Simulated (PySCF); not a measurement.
Run report: B$_{2}$P$_{2}$H$_{8}$, geometry relaxation

The run: geometry relaxation of B$_{2}$P$_{2}$H$_{8}$, SMILES [BH2-]1[PH2+][BH2-][PH2+]1. Method and program: PBE0-D3(BJ)/def2-SVP geometry optimisation, gas phase (PySCF 2.14.0).

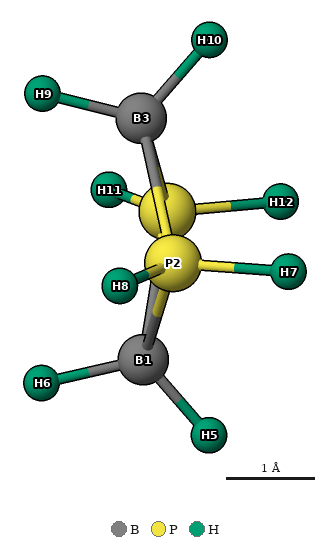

The structure as given in the input (ball-and-stick view, seen at an oblique angle; atoms are numbered from 1 in the order of the input).

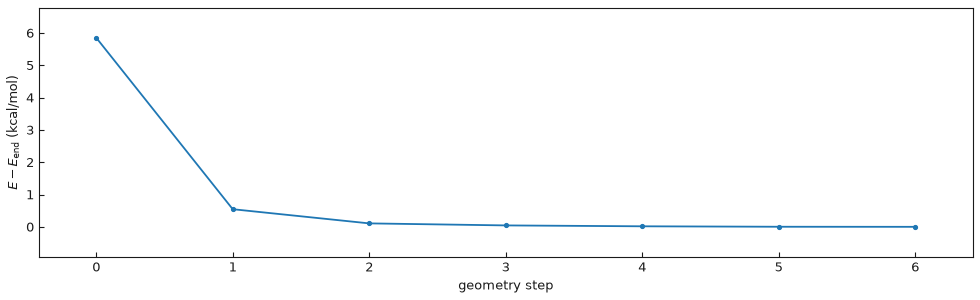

Progress of the relaxation, step by step (steps are counted from 0).

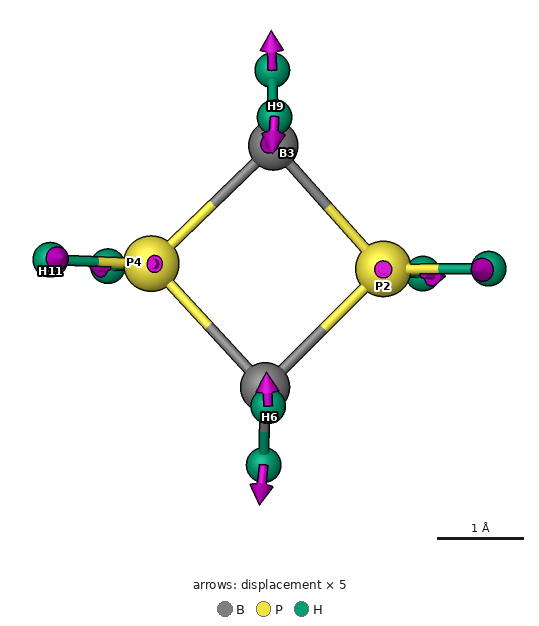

The starting structure with the displacements as pink arrows, magnified 5 times (ball-and-stick view, seen on its broad side). The two geometries are laid on each other by the best rigid fit. The largest moves after the best rigid fit, 0.11 Å, are those of H8 and H11. Largest moves by element: H 0.11 Å, B 0.06 Å, P 0.05 Å. Among the contacts that change: P4–H11 1.349 → 1.416 Å, B3–H9 1.159 → 1.218 Å, B1–H5 1.155 → 1.210 Å, P2–H8 1.371 → 1.416 Å. Among the angles that change: P2–B3–H9 110.6° → 105.8°, P4–B3–H10 114.4° → 119.2°, H7–P2–H8 97.1° → 100.8°. The energy falls by 5.85 kcal/mol in 6 geometry steps. Largest force component: 1.9 eV/Å at the start, 0.015 eV/Å at the end. (Atoms are counted from 1 in the order of the input.)

The input that produced these results follows, with the program's output.

Input
```
{"job": {"xc": "PBE0", "basis": "def2-SVP", "d3": "d3bj", "grid": 1, "shake": 0.01, "kind": "geom"}, "charge": 0, "multiplicity": 1}
B      0.171430    -1.423090    -0.105420
P     -1.301730    -0.151230     0.294430
B     -0.224170     1.361550    -0.302710
P      1.358950     0.167860    -0.077830
H      0.361950    -2.237090     0.690890
H      0.036070    -1.776460    -1.230610
H     -1.612440    -0.102330     1.646520
H     -2.579780    -0.336700    -0.166420
H     -0.392590     1.561200    -1.431980
H     -0.223220     2.321050     0.405800
H      2.447000     0.253660    -0.871400
H      1.998230     0.333300     1.139710
```

The first line tells a small driver script what to run in PySCF; the rest is the geometry in Å.

Run as:
```bash
OMP_NUM_THREADS=1 python <driver script> task.json out
```

Output
```
step   0  E = -736.63326402  max force = 0.037338
step   1  E = -736.64171983  max force = 0.012777
step   2  E = -736.64241903  max force = 0.002788
step   3  E = -736.64251896  max force = 0.000881
step   4  E = -736.64256281  max force = 0.001426
step   5  E = -736.64258483  max force = 0.000809
step   6  E = -736.64258887  max force = 0.000293
optimisation converged
```

Trajectory as extended XYZ (Å, eV, eV/Å), 7 frames, from step=0 to step=6
```
12
Properties=species:S:1:pos:R:3:forces:R:3 step=0 energy=-20044.81210
B     0.1714   -1.4231   -0.1054   -0.2647   1.2200  -0.2515
P    -1.3017   -0.1512    0.2944    1.1033  -0.1290  -0.0294
B    -0.2242    1.3616   -0.3027    0.5750  -0.2252   1.2208
P     1.3590    0.1679   -0.0778   -1.9200  -0.2174   0.5010
H     0.3619   -2.2371    0.6909    0.2904  -1.1207   0.9493
H     0.0361   -1.7765   -1.2306   -0.0269  -0.1862  -0.6837
H    -1.6124   -0.1023    1.6465    0.0112   0.0833   0.7016
H    -2.5798   -0.3367   -0.1664   -0.9533  -0.1926  -0.6628
H    -0.3926    1.5612   -1.4320   -0.2257   0.1612  -1.4304
H    -0.2232    2.3211    0.4058   -0.0525   0.4304   0.2165
H     2.4470    0.2537   -0.8714    1.2532   0.0728  -1.2589
H     1.9982    0.3333    1.1397    0.2100   0.1033   0.7276
12
Properties=species:S:1:pos:R:3:forces:R:3 step=1 energy=-20045.04220
B     0.1837   -1.4472   -0.1020    0.0416  -0.2124   0.1673
P    -1.2351   -0.1435    0.3118   -0.4575  -0.0248   0.0060
B    -0.1072    1.3734   -0.2609   -0.1047   0.0495  -0.2813
P     1.3883    0.1138   -0.0430    0.6570   0.0544  -0.2411
H     0.3778   -2.3505    0.6969   -0.0276   0.1455  -0.1842
H     0.0511   -1.7734   -1.2708    0.0180   0.0644   0.0653
H    -1.5661   -0.0927    1.6946    0.0307  -0.0169  -0.1314
H    -2.5387   -0.3285   -0.2553    0.3264   0.0698   0.1075
H    -0.2847    1.5436   -1.4661    0.0377  -0.1082   0.2576
H    -0.1159    2.3743    0.4156    0.0015   0.0570   0.0351
H     2.5144    0.1864   -0.9452   -0.4586  -0.0365   0.3364
H     2.0550    0.2669    1.2057   -0.0646  -0.0420  -0.1371
12
Properties=species:S:1:pos:R:3:forces:R:3 step=2 energy=-20045.06122
B     0.1858   -1.4444   -0.0963    0.0058  -0.0330   0.0779
P    -1.2407   -0.1425    0.3148   -0.0645  -0.0124   0.0125
B    -0.1090    1.3715   -0.2582   -0.0348   0.0278  -0.0403
P     1.3958    0.1140   -0.0431    0.1434   0.0277  -0.0520
H     0.3807   -2.3485    0.6886   -0.0069   0.0179  -0.0545
H     0.0552   -1.7593   -1.2649    0.0003   0.0279  -0.0084
H    -1.5786   -0.0952    1.6899   -0.0033  -0.0067  -0.0058
H    -2.5256   -0.3201   -0.2596    0.0475   0.0196  -0.0102
H    -0.2866    1.5253   -1.4553    0.0122  -0.0517   0.0466
H    -0.1187    2.3792    0.4130    0.0038   0.0053  -0.0053
H     2.4952    0.1818   -0.9423   -0.1039  -0.0136   0.0478
H     2.0692    0.2611    1.1948    0.0004  -0.0088  -0.0083
12
Properties=species:S:1:pos:R:3:forces:R:3 step=3 energy=-20045.06394
B     0.1865   -1.4411   -0.0919   -0.0014   0.0208   0.0275
P    -1.2430   -0.1422    0.3205    0.0372  -0.0047   0.0138
B    -0.1095    1.3693   -0.2546   -0.0041   0.0112   0.0453
P     1.4002    0.1153   -0.0399   -0.0357   0.0063   0.0323
H     0.3816   -2.3514    0.6812    0.0004  -0.0250  -0.0083
H     0.0554   -1.7436   -1.2635   -0.0033   0.0144  -0.0160
H    -1.5895   -0.0982    1.6928   -0.0108  -0.0017   0.0062
H    -2.5192   -0.3145   -0.2666   -0.0188   0.0023  -0.0236
H    -0.2864    1.5073   -1.4505    0.0000  -0.0233  -0.0251
H    -0.1195    2.3826    0.4085    0.0012   0.0017  -0.0156
H     2.4838    0.1790   -0.9470    0.0242  -0.0032  -0.0413
H     2.0825    0.2600    1.1924    0.0111   0.0011   0.0047
12
Properties=species:S:1:pos:R:3:forces:R:3 step=4 energy=-20045.06514
B     0.1867   -1.4382   -0.0881   -0.0004   0.0283   0.0058
P    -1.2438   -0.1419    0.3270    0.0491  -0.0002   0.0008
B    -0.1096    1.3676   -0.2502    0.0102   0.0008   0.0612
P     1.4028    0.1163   -0.0356   -0.0733  -0.0057   0.0353
H     0.3816   -2.3570    0.6739    0.0015  -0.0292   0.0038
H     0.0543   -1.7275   -1.2633   -0.0034   0.0068  -0.0102
H    -1.5998   -0.1006    1.6968   -0.0105   0.0009   0.0063
H    -2.5145   -0.3103   -0.2727   -0.0259  -0.0042  -0.0117
H    -0.2859    1.4904   -1.4474   -0.0042  -0.0066  -0.0353
H    -0.1200    2.3869    0.4034   -0.0015   0.0035  -0.0180
H     2.4760    0.1767   -0.9538    0.0463   0.0014  -0.0419
H     2.0948    0.2604    1.1913    0.0121   0.0043   0.0041
12
Properties=species:S:1:pos:R:3:forces:R:3 step=5 energy=-20045.06574
B     0.1865   -1.4357   -0.0851    0.0029   0.0134   0.0011
P    -1.2435   -0.1415    0.3337    0.0210   0.0030  -0.0112
B    -0.1092    1.3663   -0.2454    0.0133  -0.0072   0.0370
P     1.4043    0.1170   -0.0311   -0.0416  -0.0091   0.0051
H     0.3810   -2.3645    0.6655    0.0000  -0.0134   0.0005
H     0.0519   -1.7114   -1.2639   -0.0020   0.0017  -0.0019
H    -1.6089   -0.1024    1.7014   -0.0036   0.0015   0.0025
H    -2.5106   -0.3076   -0.2761   -0.0122  -0.0051   0.0047
H    -0.2854    1.4745   -1.4451   -0.0033   0.0034  -0.0155
H    -0.1202    2.3921    0.3972   -0.0032   0.0059  -0.0137
H     2.4704    0.1748   -0.9601    0.0231   0.0032  -0.0089
H     2.1064    0.2612    1.1904    0.0055   0.0029   0.0004
12
Properties=species:S:1:pos:R:3:forces:R:3 step=6 energy=-20045.06585
B     0.1862   -1.4354   -0.0852    0.0026   0.0026   0.0045
P    -1.2429   -0.1413    0.3356    0.0011   0.0026  -0.0102
B    -0.1088    1.3661   -0.2442    0.0077  -0.0069   0.0151
P     1.4041    0.1167   -0.0301   -0.0104  -0.0048  -0.0083
H     0.3804   -2.3675    0.6621   -0.0006  -0.0036  -0.0037
H     0.0503   -1.7072   -1.2649   -0.0011   0.0019   0.0000
H    -1.6096   -0.1023    1.7031    0.0017   0.0007   0.0010
H    -2.5105   -0.3077   -0.2741   -0.0025  -0.0025   0.0071
H    -0.2854    1.4710   -1.4449   -0.0011   0.0020  -0.0018
H    -0.1201    2.3943    0.3944   -0.0025   0.0052  -0.0084
H     2.4704    0.1747   -0.9606    0.0052   0.0022   0.0045
H     2.1086    0.2612    1.1901    0.0000   0.0006   0.0003
```

Summary

```tsv
quantity	value
outcome	converged
total energy	−736.642589 hartree
dipole moment	0.89 D
point group	C2v
hardware	1 CPU thread, shared host
wall time	20 s
peak memory	0.44 GiB
```

Hardware used: one thread of Arm Neoverse V2. The machine was shared with other jobs.
